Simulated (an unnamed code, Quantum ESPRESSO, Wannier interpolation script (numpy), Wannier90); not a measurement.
# Berry curvature and Hall response of 1 ML V on Ir(111), fcc site, 1 substrate layers, part 2 of 2

Wanted: a Wannier model of 1 ML V on Ir(111), fcc site, 1 substrate layers with spin–orbit coupling, checked against the run, and its Hall response.

Quantum ESPRESSO and Wannier90; PBE, plane waves, spinors with spin–orbit coupling; Wannier interpolation.

So far. Step 2 (The state with spin–orbit coupling): The run ends ferromagnetic; some typed moments changed sign, turned or fell under 0.15 μB.

## Step 7: Check of the interpolation

Level of this step: PBE plane-wave DFT on spinors with spin-orbit coupling, PseudoDojo norm-conserving fully relativistic potentials; Wannier interpolation (Wannier90).

Before any sum the model is held against the path.

File w.win:

```
(the same file with)
geninterp = true
```

Command:

```bash
$ OMP_NUM_THREADS=1 postw90.x w > geninterp.out
```

The log of the run:

```text
[excerpt: banners, tables of k-points and intermediate centres left out]
                                    SYSTEM
                                    ------
                              Lattice Vectors (Ang)
                    a_1     2.709068   0.000000   0.000000
                    a_2    -1.354534   2.346121   0.000000
                    a_3     0.000000   0.000000  16.194120
                   Unit Cell Volume:     102.92661  (Ang^3)
                        Reciprocal-Space Vectors (Ang^-1)
                    b_1     2.319316   1.339058  -0.000000
                    b_2     0.000000   2.678116   0.000000
                    b_3     0.000000  -0.000000   0.387992
 *----------------------------------------------------------------------------*
 |   Site       Fractional Coordinate          Cartesian Coordinate (Ang)     |
 +----------------------------------------------------------------------------+
 | ir   1   0.00000   0.00000   0.43226   |    0.00000   0.00000   7.00001    |
 | v    1   0.66667   0.33333   0.56774   |    1.35454   0.78204   9.19411    |
 *----------------------------------------------------------------------------*
 *-------------------------------- POSTW90 -----------------------------------*
 |  Number of Wannier Functions               :                36             |
 |  Number of electrons per state             :                 1             |
 |  Scissor shift applied to conduction bands :             0.000             |
 |  Number of valence bands                   :       not defined             |
 |  Fermi energy (eV)                         :             0.000             |
 |  Output verbosity (1=low, 5=high)          :                 1             |
 |  Timing Level (1=low, 5=high)              :                 1             |
[... cut ...]
 *----------------------------------------------------------------------------*
 *----------------------------------------------------------------------------*
 *------------------------Generic Band Interpolation--------------------------*
 |  Compute Properties at given k-points      :                 T             |
 |  Calculate band gradients                  :                 F             |
 |  Write data into a single file             :                 T             |
 *----------------------------------------------------------------------------*
 *---------------------------------- K-MESH ----------------------------------*
 +----------------------------------------------------------------------------+
 |                    Distance to Nearest-Neighbour Shells                    |
 |                    ------------------------------------                    |
 |          Shell             Distance (Ang^-1)          Multiplicity         |
 |          -----             -----------------          ------------         |
 +----------------------------------------------------------------------------+
 | The b-vectors are chosen automatically                                     |
 | The following shells are used:                       1,  2                 |
 +----------------------------------------------------------------------------+
 |                        Shell   # Nearest-Neighbours                        |
 |                        -----   --------------------                        |
 |                          1               2                                 |
 |                          2               6                                 |
 +----------------------------------------------------------------------------+
 | Completeness relation is fully satisfied [Eq. (B1), PRB 56, 12847 (1997)]  |
 +----------------------------------------------------------------------------+
 |                  b_k Vectors (Ang^-1) and Weights (Ang^2)                  |
 |                  ----------------------------------------                  |
 |            No.         b_k(x)      b_k(y)      b_k(z)        w_b           |
 |            ---        --------------------------------     --------        |
 +----------------------------------------------------------------------------+
 |                           b_k Directions (Ang^-1)                          |
 |                           -----------------------                          |
 |            No.           x           y           z                         |
 |            ---        --------------------------------                     |
 +----------------------------------------------------------------------------+
 Reading restart information from file w.chk :
 written on   at 20:36:30 ... done
 *---------------------------------------------------------------------------*
 |                      Generic Band Interpolation routines                  |
 *---------------------------------------------------------------------------*
 |                                All done.                                  |
 *---------------------------------------------------------------------------*
 *===========================================================================*
 *===========================================================================*
 All done: postw90 exiting
```

Hardware: 1 MPI rank of Arm Neoverse V2, shared host.

Wannier model against the run's bands. The electronic bands at the labelled points (eV, zero at the Fermi level; # counts the bands kept):

| point | #10 | #11 | #12 | #13 | #14 | #15 | #16 | #17 |
| --- | --- | --- | --- | --- | --- | --- | --- | --- |
| Γ | -2.08 | -1.10 | -0.67 | -0.50 | -0.48 | -0.22 | -0.09 | 0.18 |
| M | -1.12 | -0.40 | 0.08 | 0.32 | 0.74 | 1.25 | 1.73 | 1.83 |
| K | -2.49 | -0.92 | -0.83 | 0.05 | 0.11 | 0.48 | 0.78 | 1.18 |
| Γ | -2.08 | -1.10 | -0.67 | -0.50 | -0.48 | -0.22 | -0.09 | 0.18 |

The same for DFT:

| point | #10 | #11 | #12 | #13 | #14 | #15 | #16 | #17 |
| --- | --- | --- | --- | --- | --- | --- | --- | --- |
| Γ | -2.08 | -1.10 | -0.67 | -0.50 | -0.48 | -0.22 | -0.09 | 0.18 |
| M | -1.12 | -0.40 | 0.08 | 0.32 | 0.74 | 1.25 | 1.73 | 1.83 |
| K | -2.49 | -0.92 | -0.83 | 0.05 | 0.11 | 0.48 | 0.78 | 1.18 |
| Γ | -2.08 | -1.10 | -0.67 | -0.50 | -0.48 | -0.22 | -0.09 | 0.18 |

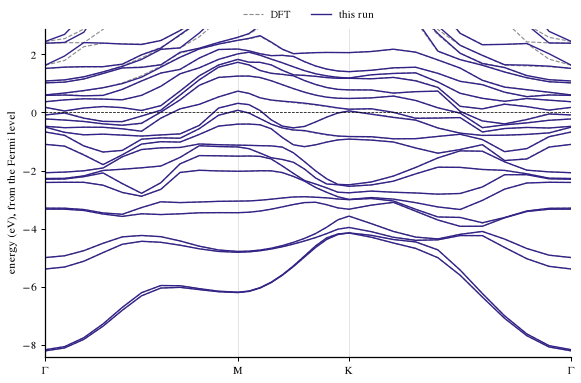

Electronic bands along the path; dashed: DFT.

Read from the output:

```yaml
miss_along_the_path_near_the_fermi_energy_r_m_s: 0.0063 eV
miss_along_the_path_near_the_fermi_energy_largest: 0.0509 eV
```

## Step 8: Hall conductivity by postw90

postw90 sums the same curvature point by point at zero temperature, here on a coarse mesh as a check of size and sign.

File w.win:

```
(the same file with)
berry = true
berry_task = ahc
berry_kmesh = 54 54 1
fermi_energy_min = 1.4288
fermi_energy_max = 3.4288
fermi_energy_step = 0.1
```

Command:

```bash
$ OMP_NUM_THREADS=1 mpirun -n 2 postw90.x w > ahc.out
```

The log of the run:

```text
[excerpt: banners, tables of k-points and intermediate centres left out]
                                    SYSTEM
                                    ------
                              Lattice Vectors (Ang)
                    a_1     2.709068   0.000000   0.000000
                    a_2    -1.354534   2.346121   0.000000
                    a_3     0.000000   0.000000  16.194120
                   Unit Cell Volume:     102.92661  (Ang^3)
                        Reciprocal-Space Vectors (Ang^-1)
                    b_1     2.319316   1.339058  -0.000000
                    b_2     0.000000   2.678116   0.000000
                    b_3     0.000000  -0.000000   0.387992
 *----------------------------------------------------------------------------*
 |   Site       Fractional Coordinate          Cartesian Coordinate (Ang)     |
 +----------------------------------------------------------------------------+
 | ir   1   0.00000   0.00000   0.43226   |    0.00000   0.00000   7.00001    |
 | v    1   0.66667   0.33333   0.56774   |    1.35454   0.78204   9.19411    |
 *----------------------------------------------------------------------------*
 *-------------------------------- POSTW90 -----------------------------------*
 |  Number of Wannier Functions               :                36             |
 |  Number of electrons per state             :                 1             |
 |  Scissor shift applied to conduction bands :             0.000             |
 |  Number of valence bands                   :       not defined             |
 |  Fermi energy     :      21 steps from    1.429 to    3.429 eV             |
 |  Output verbosity (1=low, 5=high)          :                 1             |
 |  Timing Level (1=low, 5=high)              :                 1             |
[... cut ...]
 ==========    -4.8947    -2.2979   391.8438
 Fermi energy (ev):    2.4288
  Points triggering refinement:  114( 3.91%)
 AHC (S/cm)       x          y          z
 ==========    -4.9425     7.3884    -5.3952
 Fermi energy (ev):    2.5288
  Points triggering refinement:   88( 3.02%)
 AHC (S/cm)       x          y          z
 ==========   -10.1121     0.1841  -128.4888
 Fermi energy (ev):    2.6288
  Points triggering refinement:    0( 0.00%)
 AHC (S/cm)       x          y          z
 ==========     1.3600    -3.0410    83.7760
 Fermi energy (ev):    2.7288
  Points triggering refinement:   20( 0.69%)
 AHC (S/cm)       x          y          z
 ==========    -0.5300     0.7636    28.5570
 Fermi energy (ev):    2.8288
  Points triggering refinement:    0( 0.00%)
 AHC (S/cm)       x          y          z
 ==========    -0.4222     0.2334   -31.5808
 Fermi energy (ev):    2.9288
  Points triggering refinement:    0( 0.00%)
 AHC (S/cm)       x          y          z
 ==========    -3.1818     0.1829   -18.3586
 Fermi energy (ev):    3.0288
  Points triggering refinement:   16( 0.55%)
 AHC (S/cm)       x          y          z
 ==========     0.4166    -0.5591  -351.3377
 Fermi energy (ev):    3.1288
  Points triggering refinement:   25( 0.86%)
 AHC (S/cm)       x          y          z
 ==========    -3.5892    -0.2365  -258.9254
 Fermi energy (ev):    3.2288
  Points triggering refinement:   67( 2.30%)
 AHC (S/cm)       x          y          z
 ==========     0.0963     2.5508  -234.8848
 Fermi energy (ev):    3.3288
  Points triggering refinement:   77( 2.64%)
 AHC (S/cm)       x          y          z
 ==========     0.8253     1.8009  -228.7791
 Fermi energy (ev):    3.4288
  Points triggering refinement:   99( 3.40%)
 AHC (S/cm)       x          y          z
 ==========    -2.8679    -3.6783  -247.9538
 *===========================================================================*
 *===========================================================================*
 All done: postw90 exiting
```

Hardware: 2 MPI ranks.

T = 0 K, mesh [54, 54, 1]. Table of anomalous Hall conductivity, xy by shift of the Fermi energy, zero at the Fermi energy typed for the model:

| shift of the Fermi energy (eV) | anomalous Hall conductivity, xy (e²/h) |
| --- | --- |
| -1.000 | -3.44 |
| -0.900 | 0.262 |
| -0.800 | 0.619 |
| -0.700 | 0.461 |
| -0.600 | -0.985 |
| -0.500 | 1.71 |
| -0.400 | 1.91 |
| -0.300 | 1.35 |
| -0.200 | 1.76 |
| -0.100 | 1.64 |
| 0.000 | -0.023 |
| 0.100 | -0.537 |
| 0.200 | 0.35 |
| 0.300 | 0.12 |
| 0.400 | -0.132 |
| 0.500 | -0.077 |
| 0.600 | -1.47 |
| 0.700 | -1.08 |
| 0.800 | -0.982 |
| 0.900 | -0.956 |
| 1.000 | -1.04 |

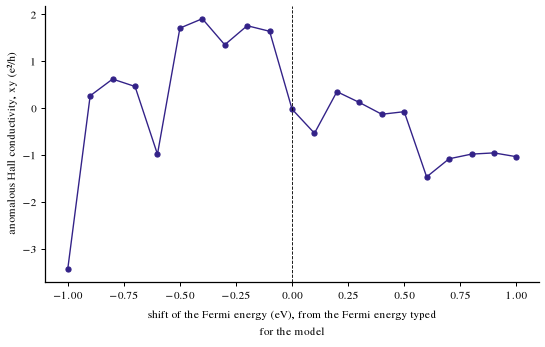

Anomalous Hall conductivity, xy against shift of the Fermi energy.

The scan is centred on the Fermi energy typed for the model. At zero temperature and on this coarse mesh it is a rough check: at zero shift it gives -0.023 against -0.192 from the script's dense sum, whose Fermi energy is moved by +17 meV.

## Step 9: Berry-phase sums

Now the model is summed over the zone. Several meshes show the convergence; the finer ones use the symmetry of the state to skip equivalent points.

A script takes Wannier90's subspace and gauge as they are, with no iterations of its own, and reads the exact spin matrices. Pairs of states closer than 0.02 eV are damped in the spin and orbital sums (the key broadening serves the optics alone). Meshes are rounded to multiples of the Wannier mesh, and the results are averaged over the point group, which imposes its zeros and equalities. The key l_leaves_out drops the listed p shells from the orbital operator. The cell holds 16.2 Å along the normal, vacuum included. Logs give S/cm of that cell; tables and results give the sheet's conductance, and components with a current or field along the normal have no meaning. The axis is that of the majority spin, which the programs print as a positive magnetization.

File berry.in:

```
seed = w
model = wannier90
reduce_mesh = true
fermi_energy = 2.42881
temperature = 100
threads = 2
electrons = 14
moments = -0.000 -0.000 -0.084  -0.000 0.000 0.908
meshes = 54 54 1  114 114 1  168 168 1
outer_window = -5.99 42.08
frozen_window = -5.99 5.43
l_leaves_out = 2 5  # p shells of the metals
broadening = 0.2
plane = -0.5 -0.5 -0.0  1 0 0  0 1 0
plane_points = 61
node_window = 0.2
node_mesh = 14
```

Command:

```bash
$ python berry.py berry.in
```

The log of the run:

```text
Wannier interpolation of Berry-phase quantities

 bands 160, functions 36, k-points 36 (6 6 1), neighbours 8
 states in the outer window: 126 to 159; frozen: 20 to 26
 subspace: Omega_I = 28.6289 A^2 [...]; least singular value of the projections 1.02e-02; [...]; share on the trial orbitals 0.9331
 total spread 33.5733 A^2
   n      centre (A)                     spread (A^2)
   1    0.4713    0.3014    7.4980     1.1335
   2    0.4672    0.2981    7.5175     1.1399
   3    0.2619    0.4121    6.3960     1.1961
   4    0.2959    0.3915    6.4026     1.2041
   5   -0.4850    0.2887    7.4959     1.1334
   6   -0.4809    0.2815    7.5184     1.1387
[...]
sums are averaged over 6 operations of the point group (3 with time reversal)
 Fermi level of the model for 14 electrons at 100 K: 2.4456 eV (+17 meV from the typed one)
 model ready after 5 s

 anomalous Hall conductivity at the Fermi level (S/cm)
   mesh            T = 0: yz          zx          xy    |  T: yz          zx          xy       seconds   points summed
   54   54    1          0.0         0.0        78.4  |         0.0         0.0      -518.9       3.5      2916
  114  114    1          0.0         0.0      -170.0  |         0.0         0.0      -237.5       3.0      2520
  168  168    1          0.0         0.0         0.7  |         0.0         0.0       -45.9       6.2      5220
 mesh 54 54 1: spin Hall z:xy x:yz y:zx     -82.6      12.6      -1.5; orbital    1233.6    -246.7     290.2; Nernst   0.000   0.000   6.835
 mesh 114 114 1: spin Hall z:xy x:yz y:zx     -59.6      19.5     -26.7; orbital    1291.3    -249.4     169.9; Nernst   0.000   0.000   4.038
 mesh 168 168 1: spin Hall z:xy x:yz y:zx     -23.9      18.3     -31.8; orbital    1292.6    -248.2     194.8; Nernst   0.000   0.000   0.286
 largest part removed by the averaging on the shifted mesh 54 54 1 (noise of model and mesh): ahc 37, shc 222, ohc 140

 at the Fermi level, T = 100 K: states below 14.001, density of states 2.232 /eV a cell
 anomalous Nernst conductivity yz zx xy (A/(m K)):     0.000     0.000     0.286
 plasma energies xx yy zz (eV):    2.933    2.933    0.000
 spin moment of the model (muB):    0.000    0.000    1.201
 orbital moment about the atoms (muB):   0.0000   0.0000  -0.0397
 spin Hall conductivity ((hbar/e) S/cm); rows current, columns field
   x       183.1        0.0        0.0
             0.0     -183.1       18.3
             0.0       31.8        0.0
   y         0.0     -183.1      -18.3
          -183.1        0.0        0.0
           -31.8        0.0        0.0
   z         0.0      -23.9        0.0
            23.9        0.0        0.0
             0.0        0.0        0.0
 orbital (atom-centred) Hall conductivity ((hbar/e) S/cm); rows current, columns field
   x       200.7        0.0        0.0
             0.0     -200.7     -248.2
             0.0     -194.8        0.0
   y         0.0     -200.7      248.2
          -200.7        0.0        0.0
           194.8        0.0        0.0
   z         0.0     1292.6        0.0
         -1292.6        0.0        0.0
             0.0        0.0        0.0
 Berry curvature dipole D_ab:   0.0000  -0.1739   0.0000   0.1739   0.0000   0.0000   0.0000   0.0000   0.0000

[...]
curvature map on 61 x 61 points: largest |Omega| x y z (A^2)       57.8       66.1      485.9

 touching points of neighbouring bands within 0.2 eV: 0 found (1 s; the search isn't exhaustive)
    k (fractional)              lower band  E-EF (eV)  Chern number

 done after 21 s
```

Wall time 21 s (2 threads); peak memory 0.59 GiB.

The model follows the run's bands within 1.5 eV of the Fermi energy to 6.3 meV r.m.s. and 51 meV at worst, inside the 50 and 400 meV that were set as limits.

On the meshes from coarse to fine the Hall conductance at 100 K reads -2.169, -0.993 and -0.192 e²/h. The last step changes it by about 417 %, so the sum is not converged.

On the meshes from coarse to fine the spin Hall component z:xy at 100 K reads -0.345, -0.249 and -0.100 (hbar/e) e²/h. The value is small, and the last step changes it by about 0.1.

T = 100 K, mesh [168, 168, 1]. Anomalous Hall conductivity, xy against shift of the Fermi energy, zero at the neutral filling:

| shift of the Fermi energy (eV) | anomalous Hall conductivity, xy (e²/h) |
| --- | --- |
| -1.4 | -1.83 |
| -1.2 | 1.45 |
| -1.0 | -0.76 |
| -0.8 | 0.757 |
| -0.6 | -0.0990 |
| -0.4 | 2.33 |
| -0.2 | 1.69 |
| 0.0 | -0.192 |
| 0.2 | 0.115 |
| 0.4 | -0.147 |
| 0.6 | -1.26 |
| 0.8 | -0.871 |
| 1.0 | -1.24 |
| 1.2 | -2.53 |
| 1.4 | -2.29 |

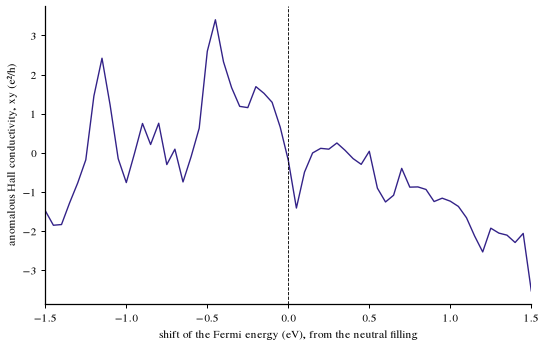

Anomalous Hall conductivity, xy, plotted against shift of the Fermi energy.

T = 100 K, mesh [168, 168, 1]. Spin Hall conductivity, z:xy against shift of the Fermi energy, zero at the neutral filling:

| shift of the Fermi energy (eV) | spin Hall conductivity, z:xy ((hbar/e) e²/h) |
| --- | --- |
| -1.4 | 0.0990 |
| -1.2 | -0.224 |
| -1.0 | -0.301 |
| -0.8 | 0.701 |
| -0.6 | 0.420 |
| -0.4 | 0.353 |
| -0.2 | 0.466 |
| 0.0 | -0.100 |
| 0.2 | -0.734 |
| 0.4 | -0.517 |
| 0.6 | 0.299 |
| 0.8 | 0.029 |
| 1.0 | 0.327 |
| 1.2 | 1.36 |
| 1.4 | 0.176 |

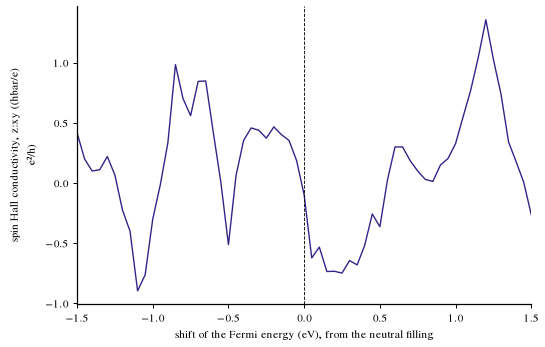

Spin Hall conductivity, z:xy, plotted against shift of the Fermi energy.

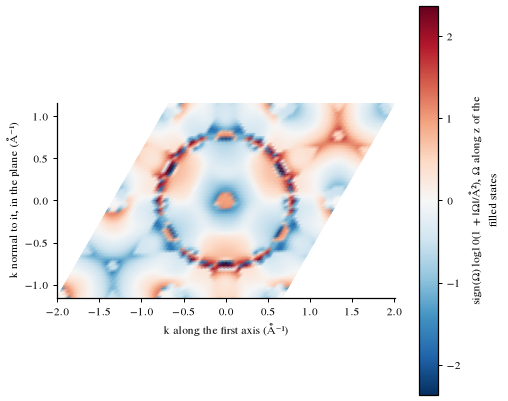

Sign(Ω) log10(1 + |Ω|/Å²), Ω along z of the filled states over k along [1.0, 0.0, 0.0] and k along [0.0, 1.0, 0.0].

## Step 10: Results

| Property | Result |
| --- | --- |
| state | ferromagnetic |
| anomalous Hall conductivity at 100 K, σ_xy | -0.192 e²/h |
| anomalous Nernst conductivity at 100 K | 0.46 nA/K, in doubt |
| spin Hall conductivity z:xy (spin:current,field) at 100 K | -0.1 (hbar/e) e²/h |
| Wannier functions | 36, miss along the path 6.3 meV r.m.s. near the Fermi energy |

At 100 K the intrinsic Hall conductivity of the sheet is -0.192 e²/h (in doubt, see below). The spin Hall conductivity z:xy is -0.1 (hbar/e) e²/h. In doubt: the Hall value (not converged in the mesh; on the coarsest mesh the averaging over the point group removed a part that isn't small against it), the Nernst value (not converged in the mesh) and the spin Hall value (not converged in the mesh; on the coarsest mesh the averaging over the point group removed a part that isn't small against it). A shift of the Fermi energy by ±0.1 eV moves the largest component between -1.41 and 1.29 e²/h, so doping, disorder or another functional can change it much. The curve is so steep there that the model's miss of 6.3 meV alone stands for about 0.13 e²/h. The curvature is concentrated in small spots (up to 486 Å² on the map), which is why the sums need dense meshes. In the results only the spin Hall component with the spin along the moments is given; where spin–orbit splittings are small, it also hangs on the damping of close pairs (0.02 eV here). Only the intrinsic part is computed; wherever there are carriers, scattering adds side-jump and skew parts of either sign. The typed pattern was not held in full, so the values belong to the state that it reached, which need be neither the lowest nor the measured one. The atoms were not relaxed.

[Logs and program files are shortened in this print: banners, set-up blocks, solver, clock and traceback lines can be left out without a mark of their own.]

[Logs are printed without paths, hosts, clocks, repeated set-up lines and the standing remarks that a program may print on its own settings, such as how far it seeks lower states.]

[Hosts, paths, dates, database ids (printed as entryN), source tags and the programs' standing remarks are cut or masked in the printed files.]

[Where a cell is said to come from a database of computed structures, the database is the Materials Project.]

[Lattice constants of own cells that a recipe calls measured were typed without a cited source.]

[This study's Quantum ESPRESSO runs used version 7.5.]
